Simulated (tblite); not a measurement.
# C$_{4}$H$_{13}$BOSi: geometry relaxation (part 1 of 2)

The run: geometry relaxation of C$_{4}$H$_{13}$BOSi. Method and program: GFN2-xTB geometry optimisation, gas phase (tblite 0.8.0).

It belongs to a series of runs on one base structure; here: H on C replaced by OSiH3.

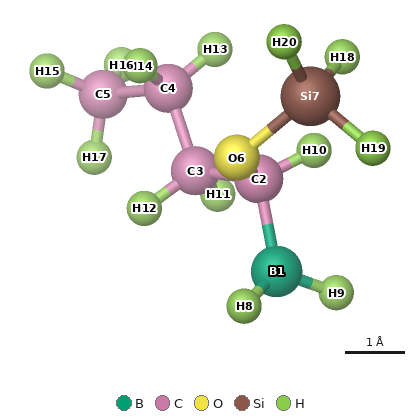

*The input geometry (ball-and-stick view, seen at a tilt; atoms are numbered from 1 in the order of the input).*

Bond lengths as drawn: B–C 1.61 Å, B–H 1.17 to 1.18 Å, C–C 1.47 to 1.52 Å, C–H 1.08 to 1.14 Å, C–O 1.40 Å, H–Si 1.47 to 1.48 Å and O–Si 1.73 Å.

The input:
```
{"job": {"kind": "relax", "xc": "GFN2-xTB", "basis": "xTB"}, "charge": 0, "multiplicity": 1}
B      0.776600    -2.297600    -0.116900
C      0.644000    -0.703000    -0.314600
C     -0.795800    -0.404900    -0.309400
C     -1.179400     1.042600    -0.486900
C     -2.701800     1.109600    -0.449800
O      1.336300    -0.178800     0.785400
Si     2.721200     0.605500     0.120100
H      0.918300    -2.692700     0.973700
H      1.121000    -2.902100    -1.064900
H      1.207600    -0.450800    -1.200400
H     -1.269100    -0.947000    -1.187900
H     -1.288100    -0.822500     0.597000
H     -0.791300     1.490500    -1.400000
H     -0.826800     1.586700     0.416300
H     -3.045800     1.731600     0.404900
H     -3.074100     1.469500    -1.409400
H     -3.073900     0.082700    -0.283000
H      2.334500     1.060000    -1.225000
H      3.735900    -0.450400    -0.061700
H      3.245400     1.681700     0.980500
```

The first line tells a small driver script what to run in tblite; the rest is the geometry in Å.

Machine: 1 CPU thread, shared host.

Launch command:
```bash
OMP_NUM_THREADS=1 python <driver script> task.json out
```

The program's output:
```
step      E/eV     max force
  0    -604.52674    3.468
  1    -604.91717    1.756
  2    -605.06558    1.024
  3    -605.15608    0.917
  4    -605.29306    0.627
  5    -605.33573    0.522
  6    -605.37435    0.555
  7    -605.40395    0.456
  8    -605.43533    0.347
  9    -605.46430    0.443
 10    -605.49596    0.420
 11    -605.52807    0.396
 12    -605.55934    0.429
 13    -605.58408    0.428
 14    -605.60237    0.368
 15    -605.61965    0.314
 16    -605.63691    0.297
 17    -605.64968    0.250
 18    -605.65703    0.214
 19    -605.66126    0.224
 20    -605.66591    0.195
 21    -605.67157    0.155
 22    -605.67650    0.138
 23    -605.67961    0.106
 24    -605.68197    0.103
 25    -605.68477    0.104
 26    -605.68753    0.116
 27    -605.68976    0.114
 28    -605.69161    0.107
 29    -605.69380    0.146
 30    -605.69655    0.184
 31    -605.69908    0.143
 32    -605.70084    0.100
 33    -605.70223    0.097
 34    -605.70370    0.102
 35    -605.70550    0.122
 36    -605.70750    0.104
 37    -605.70947    0.108
 38    -605.71151    0.112
 39    -605.71395    0.127
 40    -605.71730    0.130
 41    -605.72090    0.138
 42    -605.72554    0.128
 43    -605.72817    0.151
 44    -605.73082    0.131
 45    -605.73309    0.128
 46    -605.73608    0.121
 47    -605.73862    0.153
 48    -605.74108    0.120
 49    -605.74288    0.145
 50    -605.74485    0.110
 51    -605.74703    0.120
 52    -605.74904    0.114
 53    -605.75088    0.128
 54    -605.75210    0.093
 55    -605.75314    0.106
 56    -605.75444    0.099
 57    -605.75656    0.081
 58    -605.75824    0.105
 59    -605.76015    0.115
 60    -605.76146    0.165
 61    -605.76330    0.128
 62    -605.76494    0.108
 63    -605.76754    0.136
 64    -605.76933    0.135
 65    -605.77418    0.132
 66    -605.77713    0.167
 67    -605.78089    0.242
 68    -605.78525    0.149
 69    -605.79178    0.139
 70    -605.79623    0.209
 71    -605.80102    0.197
 72    -605.80422    0.333
 73    -605.81059    0.149
 74    -605.81607    0.136
 75    -605.82176    0.121
 76    -605.82530    0.121
 77    -605.82951    0.121
 78    -605.83358    0.165
 79    -605.83526    0.163
 80    -605.83783    0.109
 81    -605.83952    0.109
 82    -605.84159    0.137
 83    -605.84359    0.087
 84    -605.84579    0.114
 85    -605.84760    0.106
 86    -605.84889    0.078
 87    -605.85008    0.098
 88    -605.85128    0.072
 89    -605.85266    0.066
 90    -605.85398    0.067
 91    -605.85480    0.067
 92    -605.85585    0.060
 93    -605.85682    0.054
 94    -605.85776    0.070
 95    -605.85855    0.052
 96    -605.85919    0.060
 97    -605.85977    0.048
 98    -605.86034    0.054
 99    -605.86084    0.049
100    -605.86123    0.045
101    -605.86150    0.034
102    -605.86176    0.029
103    -605.86206    0.037
104    -605.86232    0.043
105    -605.86254    0.039
106    -605.86270    0.027
107    -605.86285    0.028
108    -605.86304    0.033
109    -605.86325    0.036
110    -605.86345    0.033
111    -605.86360    0.031
112    -605.86372    0.032
113    -605.86388    0.033
114    -605.86407    0.029
115    -605.86425    0.028
116    -605.86440    0.023
117    -605.86450    0.021
118    -605.86460    0.022
119    -605.86472    0.026
120    -605.86488    0.026
121    -605.86506    0.026
122    -605.86524    0.027
123    -605.86542    0.025
124    -605.86559    0.028
125    -605.86577    0.031
126    -605.86594    0.029
127    -605.86612    0.036
128    -605.86630    0.036
129    -605.86649    0.034
130    -605.86668    0.035
131    -605.86689    0.035
132    -605.86714    0.042
133    -605.86750    0.038
134    -605.86792    0.037
135    -605.86830    0.034
136    -605.86853    0.031
137    -605.86865    0.040
138    -605.86879    0.029
139    -605.86893    0.025
140    -605.86909    0.025
141    -605.86919    0.031
142    -605.86933    0.029
143    -605.86947    0.024
144    -605.86957    0.017
145    -605.86965    0.020
146    -605.86973    0.019
147    -605.86979    0.018
148    -605.86985    0.014
149    -605.86990    0.018
150    -605.86993    0.016
151    -605.86997    0.010
152    -605.86999    0.009
```

Trajectory as extended XYZ (Å, eV, eV/Å), 11 of the 153 frames kept, from step=0 to step=152:
```
20
Properties=species:S:1:pos:R:3:forces:R:3 step=0 energy=-604.52674
B     0.7766   -2.2976   -0.1169    1.0330   0.1590  -0.3850
C     0.6440   -0.7030   -0.3146    0.6340  -2.9900   0.6130
C    -0.7958   -0.4049   -0.3094   -1.8970  -0.4600  -1.2510
C    -1.1794    1.0426   -0.4869   -0.2140   0.6810   1.4270
C    -2.7018    1.1096   -0.4498   -0.5240  -0.0840   0.3100
O     1.3363   -0.1788    0.7854    2.3260   2.4790  -0.6880
Si    2.7212    0.6055    0.1201   -0.5810  -0.6050   1.3560
H     0.9183   -2.6927    0.9737   -0.3350  -0.1180  -0.1380
H     1.1210   -2.9021   -1.0649   -0.3580  -0.2300   0.2110
H     1.2076   -0.4508   -1.2004   -0.8570   0.1040  -0.7300
H    -1.2691   -0.9470   -1.1879    0.5210   0.2190   0.7410
H    -1.2881   -0.8225    0.5970    0.4650   0.3890  -0.3470
H    -0.7913    1.4905   -1.4000    0.2050  -0.1120   0.1520
H    -0.8268    1.5867    0.4163    0.2730  -0.0430  -0.7460
H    -3.0458    1.7316    0.4049    0.0100  -0.2900  -0.8620
H    -3.0741    1.4695   -1.4094   -0.2750   0.0750   0.3650
H    -3.0739    0.0827   -0.2830   -0.2040   0.6320  -0.1410
H     2.3345    1.0600   -1.2250    0.2440   0.4200   0.2050
H     3.7359   -0.4504   -0.0617   -0.0680   0.1270   0.0230
H     3.2454    1.6817    0.9805   -0.4000  -0.3520  -0.1170
20
Properties=species:S:1:pos:R:3:forces:R:3 step=15 energy=-605.61965
B     0.8934   -2.3293   -0.1007    0.1640  -0.0660  -0.0130
C     0.6646   -0.7783   -0.3928   -0.0060  -0.2440  -0.0960
C    -0.8547   -0.5223   -0.2865   -0.1450  -0.0090   0.0570
C    -1.2218    0.9554   -0.4160   -0.0680   0.0980  -0.0670
C    -2.7450    1.1693   -0.4418   -0.0200  -0.0400   0.0230
O     1.3980    0.0953    0.4465   -0.1850  -0.0430   0.1470
Si    2.8460    0.7060    0.0813   -0.1010  -0.1350   0.2250
H     0.9781   -2.7776    0.9770    0.0050   0.3130   0.0290
H     0.9664   -3.0953   -0.9833   -0.1270   0.1500  -0.0860
H     0.9231   -0.5105   -1.4212    0.0890  -0.0610  -0.2200
H    -1.3304   -1.0944   -1.0896    0.0050   0.0440   0.0530
H    -1.2372   -0.8951    0.6603    0.0110  -0.0580   0.1820
H    -0.7891    1.3356   -1.3388    0.0890   0.0840  -0.1010
H    -0.7699    1.5122    0.4061   -0.0110  -0.0820   0.0000
H    -3.0795    1.8526    0.3384    0.1170  -0.0320  -0.0690
H    -3.0707    1.5730   -1.4011    0.0390  -0.0640   0.1080
H    -3.2570    0.2217   -0.2844   -0.0390   0.0360  -0.0210
H     2.7867    1.3881   -1.2104    0.0650   0.0930  -0.0820
H     3.8343   -0.3689   -0.0007    0.1470  -0.0370  -0.0620
H     3.0594    1.5731    1.2256   -0.0300   0.0550  -0.0060
20
Properties=species:S:1:pos:R:3:forces:R:3 step=30 energy=-605.69655
B     0.9046   -2.3127   -0.1372    0.0350   0.0260  -0.0620
C     0.6420   -0.7999   -0.4909    0.0330   0.0670   0.0130
C    -0.8727   -0.5551   -0.2873    0.0250  -0.0560   0.0110
C    -1.2203    0.9255   -0.4325    0.0360  -0.0230   0.0090
C    -2.7311    1.1732   -0.4407   -0.0330  -0.0060   0.0010
O     1.3595    0.0876    0.3502    0.0370   0.0030   0.0010
Si    2.8394    0.6814    0.1235   -0.1000   0.1540   0.0050
H     1.1289   -2.5874    0.9722    0.0590  -0.0430   0.0080
H     0.8172   -3.1269   -0.9667   -0.0540  -0.0380   0.0040
H     0.8667   -0.5325   -1.5346    0.0140  -0.0370   0.0350
H    -1.4117   -1.1553   -1.0230   -0.0190   0.0330  -0.0060
H    -1.1550   -0.8944    0.7108   -0.0430   0.0010   0.0020
H    -0.7735    1.3026   -1.3529    0.0150   0.0250  -0.0270
H    -0.7596    1.4569    0.3982    0.0610   0.0530  -0.0070
H    -3.0165    1.8897    0.3232   -0.0140   0.0260   0.0250
H    -3.0551    1.5634   -1.4001   -0.0450  -0.0060  -0.0540
H    -3.2735    0.2508   -0.2537   -0.0400  -0.0240   0.0260
H     2.8928    1.4625   -1.1246    0.0330  -0.0530   0.0270
H     3.8713   -0.3576    0.0358   -0.0040  -0.0160   0.0240
H     2.9414    1.5389    1.2982    0.0040  -0.0850  -0.0370
20
Properties=species:S:1:pos:R:3:forces:R:3 step=46 energy=-605.73608
B     0.9427   -2.3156   -0.1635    0.0270  -0.0160  -0.0080
C     0.6371   -0.8027   -0.4782   -0.0670   0.0060   0.0180
C    -0.8800   -0.5368   -0.3068    0.0290   0.0170  -0.0270
C    -1.2195    0.9457   -0.4815   -0.0120  -0.0560   0.0250
C    -2.7371    1.1701   -0.4264    0.0410  -0.0010  -0.0090
O     1.3310    0.1088    0.3512   -0.0140  -0.0490  -0.0060
Si    2.8216    0.6860    0.1823   -0.0590   0.0380  -0.0070
H     1.5338   -2.6159    0.7996   -0.0350   0.0290  -0.0890
H     0.5290   -3.1213   -0.9011    0.0060  -0.0090   0.0410
H     0.8798   -0.5721   -1.5304   -0.0110   0.0390   0.0750
H    -1.4260   -1.1274   -1.0469    0.0610  -0.0160   0.0650
H    -1.1833   -0.8581    0.6948    0.0100   0.0280  -0.1030
H    -0.8158    1.2956   -1.4367   -0.0420  -0.0230   0.0910
H    -0.7234    1.5077    0.3110   -0.0030  -0.0180  -0.0500
H    -2.9970    1.9546    0.2808    0.0120  -0.0020  -0.0550
H    -3.1199    1.4535   -1.4042   -0.0480  -0.0420   0.0470
H    -3.2403    0.2564   -0.1119   -0.0230   0.0970  -0.0190
H     2.9464    1.4396   -1.0723    0.0170   0.0390  -0.0080
H     3.8300   -0.3716    0.1332    0.0910  -0.0740   0.0300
H     2.8857    1.5141    1.3751    0.0210   0.0140  -0.0100
20
Properties=species:S:1:pos:R:3:forces:R:3 step=61 energy=-605.76330
B     0.9773   -2.3219   -0.2442    0.0110   0.0230   0.0080
C     0.6252   -0.8015   -0.4548   -0.0710   0.0230  -0.0160
C    -0.8878   -0.5296   -0.3280   -0.0590   0.0300   0.0090
C    -1.2507    0.9393   -0.5333   -0.0180   0.0460   0.0190
C    -2.7610    1.1850   -0.4147    0.0250   0.0110  -0.0360
O     1.3227    0.0847    0.4036   -0.0030  -0.0460  -0.0440
Si    2.8201    0.6624    0.2714    0.0260  -0.0350  -0.0210
H     1.8949   -2.6094    0.4072    0.0900  -0.0670   0.0610
H     0.3029   -3.1441   -0.7270    0.0340   0.0630  -0.0450
H     0.8985   -0.5520   -1.4970    0.0070   0.0080  -0.0040
H    -1.4048   -1.1463   -1.0643   -0.0180  -0.0230   0.0120
H    -1.2121   -0.8341    0.6685   -0.0100  -0.0180   0.0170
H    -0.8950    1.2658   -1.5137   -0.0080   0.0090   0.0270
H    -0.7220    1.5253    0.2174    0.0330   0.0180   0.0300
H    -2.9620    2.1057    0.1291    0.0080   0.0010  -0.0620
H    -3.2202    1.2702   -1.3986   -0.0050  -0.0800   0.0720
H    -3.2479    0.3713    0.1218    0.0500   0.0510  -0.0280
H     2.9918    1.3979   -0.9889   -0.0150   0.0140  -0.0250
H     3.8465   -0.3890    0.2766   -0.0280   0.0150   0.0300
H     2.8787    1.5311    1.4369   -0.0490  -0.0430  -0.0030
```

Run time: the GFN2-xTB geometry optimisation behind this (20 atoms in its input) took 4.8 s of wall time on one thread of Intel Xeon at 2.5 GHz, with a peak memory of 0.18 GiB. The machine was shared with other jobs.
